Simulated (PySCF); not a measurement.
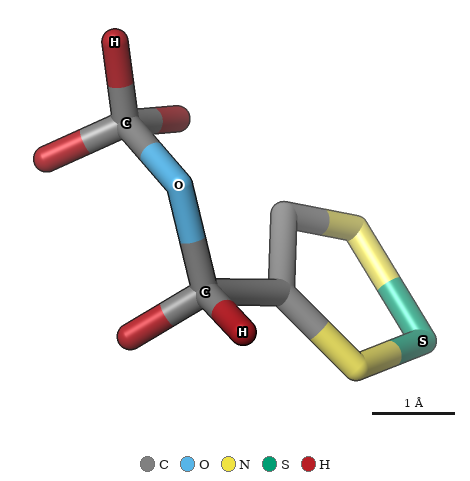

*The structure (stick view, seen at a tilt).*

Bond lengths as drawn: C–C 1.41 to 1.49 Å, C–H 1.09 to 1.12 Å, C–N 1.28 to 1.32 Å, C–O 1.40 to 1.41 Å and N–S 1.64 to 1.66 Å.

**EPR calculation of C4H5N2OS**

The run: EPR calculation of C4H5N2OS, multiplicity 2, SMILES COCc1[c]nsn1. Method and program: UKS B3LYP, pcH-1 on C H N O S, non-relativistic, mean-field spin-orbit, GIAO (PySCF 2.14.0).

It belongs to a series of runs on one base structure; here: H removed from aryl C.

The input:
```
{"job": {"kind": "epr", "basis": "pcH-1"}, "charge": 0, "multiplicity": 2}
C      1.683167     0.688604    -0.407872
O      1.270960    -0.596271    -0.782032
C      0.341581    -1.176717     0.104101
C     -0.927637    -0.393826     0.181965
C     -1.035734     1.004589     0.069720
N     -2.209539     1.501594     0.159850
S     -3.260449     0.245458     0.399240
N     -2.116154    -0.926821     0.368046
H      0.791542     1.361494    -0.320592
H      2.202161     0.681514     0.558616
H      2.342942     1.050518    -1.192637
H      0.774929    -1.258621     1.116161
H      0.137843    -2.181027    -0.272294
```

The first line tells a small driver script what to run in PySCF; the rest is the geometry in Å.

Hardware: 1 CPU thread, shared host.

Launch command:
```bash
OMP_NUM_THREADS=1 python <driver script> task.json out
```

Log:
```
UKS, coarse grid
  cycle   1  E = -738.15662022  |g| = 4.71e-01
  cycle   2  E = -737.91727249  |g| = 8.83e-01
  cycle   3  E = -738.22810436  |g| = 1.39e-01
  cycle   4  E = -738.23413904  |g| = 7.62e-02
  cycle   5  E = -738.23665130  |g| = 2.95e-02
  cycle   6  E = -738.23695829  |g| = 1.88e-02
  cycle   7  E = -738.23711480  |g| = 4.04e-03
  cycle   8  E = -738.23712247  |g| = 3.27e-03
  cycle   9  E = -738.23712940  |g| = 1.26e-03
  cycle  10  E = -738.23713126  |g| = 7.18e-04
UKS, final grid
  cycle   1  E = -738.23705693  |g| = 1.20e-03
  cycle   2  E = -738.23705489  |g| = 2.47e-03
  cycle   3  E = -738.23705771  |g| = 2.88e-04
  cycle   4  E = -738.23705776  |g| = 1.17e-04
  cycle   5  E = -738.23705780  |g| = 1.46e-04
  cycle   6  E = -738.23705782  |g| = 3.05e-05
  cycle   7  E = -738.23705782  |g| = 9.94e-06
E = -738.23705782 Eh   <S^2> = 0.7565 (exact 0.7500)
g shifts (ppm)      1          2          3
  rmc          -213       -213       -213
  gc             21         13         25
  oz_so       -4359       -833        248
  total       -4551      -1033         60
hyperfine (MHz)  atom isotope    a_iso     a_fc   dipolar eigenvalues
    0   13C      52.60      52.59    -11.16    -10.85     22.01
    1   17O      -2.45      -2.43     -7.95      3.85      4.10
    2   13C      -3.01      -3.01     -0.94     -0.37      1.30
    3   13C     123.94     123.90     -9.32     -5.50     14.81
    4   13C     574.34     574.91    -64.05    -50.12    114.17
    5   14N     102.94     102.99     -4.48      1.16      3.32
    6   33S      32.55      32.61    -17.55    -14.15     31.70
    7   14N       3.09       3.10     -1.55     -1.01      2.56
    8    1H       6.44       6.44    -25.02    -18.67     43.69
    9    1H       3.27       3.27     -5.65     -0.89      6.53
   10    1H       8.77       8.77     -5.47     -1.47      6.94
   11    1H      -0.21      -0.20     -2.42     -1.53      3.95
   12    1H      -1.46      -1.46     -1.88     -1.03      2.90
```

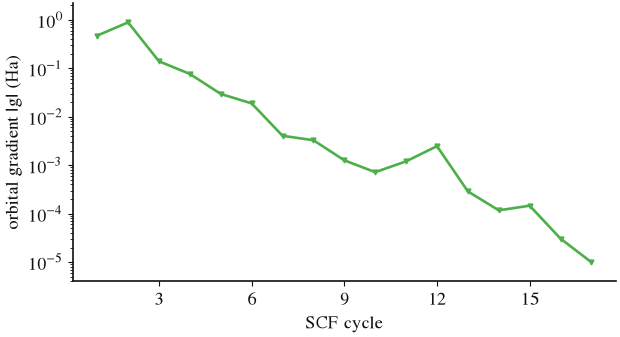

*Convergence of the self-consistent field: orbital gradient |g| against the SCF cycle.*

All cycles printed in the log are drawn one after another.

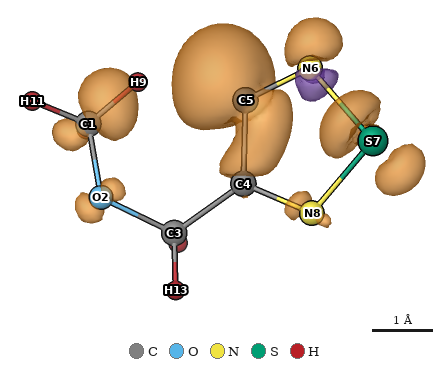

*Isosurfaces of the spin density at +0.03 (orange) and −0.03 e/Å³ (purple), seen at a tilt.*

The unpaired spin (1 electron) lies mostly on C5 (about 0.6), S7 (about 0.1) and C1 (about 0.1), in electrons by Hirshfeld's partition.

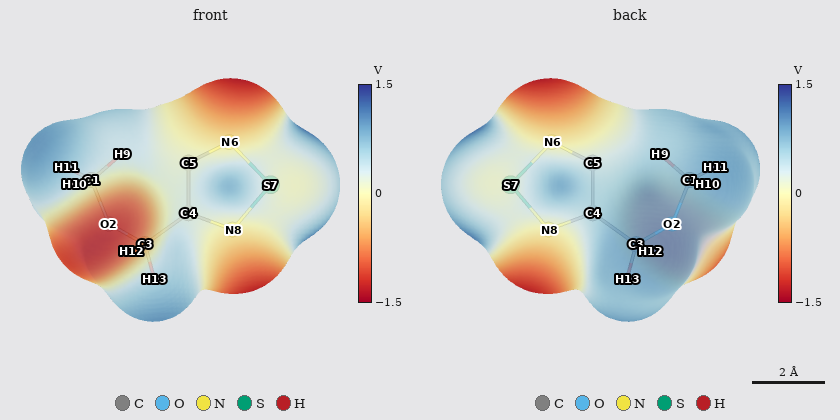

*The molecular electrostatic potential painted on the density surface at 0.002 e/bohr³, seen at a tilt and from behind; red is negative and blue positive.*

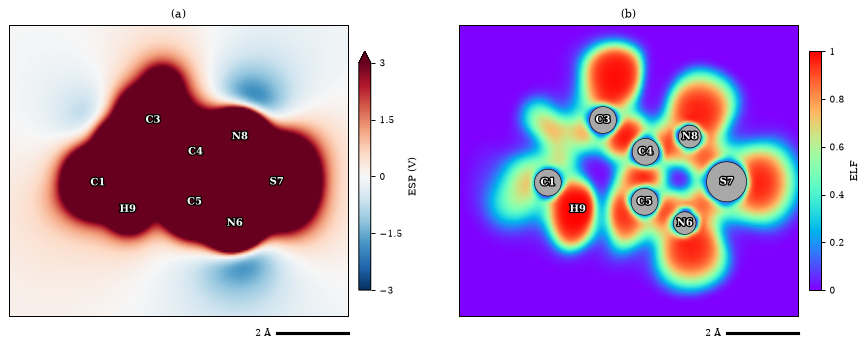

*(a) electrostatic potential; (b) electron localisation function on the plane of atoms C5, C4 and N8. Grey discs, where drawn, cover atomic cores.*

C–N (1.28 Å): the ELF peaks at about 0.90 between the atoms (a double or triple bond). C–C (1.41 Å): the ELF peaks at about 0.95 between the atoms (a covalent bond). S–N (1.64 Å): the ELF peaks at about 0.85 between the atoms (a covalent bond).

Summary:

| quantity | value |
| --- | --- |
| outcome | converged |
| total energy | −738.237058 hartree |
| ⟨S²⟩ | 0.756 |
| isotropic g | 2.0005 |
| wall time | 83 s |
| peak memory | 0.95 GiB |

Hardware: one thread of Arm Neoverse V1. The machine was shared with other jobs.
